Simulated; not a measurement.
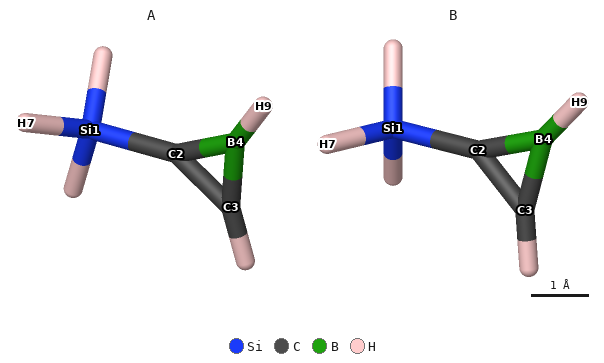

Two geometries of C2H5BSi, drawn at one scale. One is the start of a relaxation, the other its converged end. A stick model, seen from a free direction.

Theory: RKS PBE0-D4/def2-SVP. (no spin polarisation; force threshold 0.015 eV/Å; at most 40 steps)

Q: Which of the two is the end point?

A: Structure A is the relaxed one. The run was meant to prepare an end point of a later path (torsion) calculation, from a guessed geometry; whether the relaxed structure still is that end point isn't judged here. Over 12 accepted moves (13 points after the start) the energy falls by 1.63 kcal/mol. The largest force component goes from 1.7 to 0.0099 eV/Å. The line search rejected the trial step at point 3 of the run, counted from 0. The forces were under the threshold at step 8 (counted from 0), but the run went on from there. An H atom moves most after the best rigid fit: 0.45 Å. By element the largest moves are H 0.45 Å, C 0.19 Å, B 0.15 Å, Si 0.03 Å. Near-neighbour distances that change, for instance: B–H 1.151 → 1.194 Å, H–Si 1.465 → 1.495 Å, C–H 1.072 → 1.093 Å, B–C 1.501 → 1.490 Å. Bond angles that change, for instance: Si–C–C 138.7° → 142.4°, Si–C–B 159.6° → 155.8°, C–Si–H 109.1° → 111.6°. Among other motions, torsion angles change about C–Si by about 30°.

Run time: the PBE0-D4/def2-SVP relaxation behind this (9 atoms in its input) needed 53 s of wall time on one thread of Arm Neoverse V1, with a peak memory of 0.16 GiB. The command was `dft run input.yaml --threads 1 --pin off --max-ram 2048MiB --backend cpu --events-out ev --progress --plain --runs-dir out`. The host was shared, and the program was a development build.
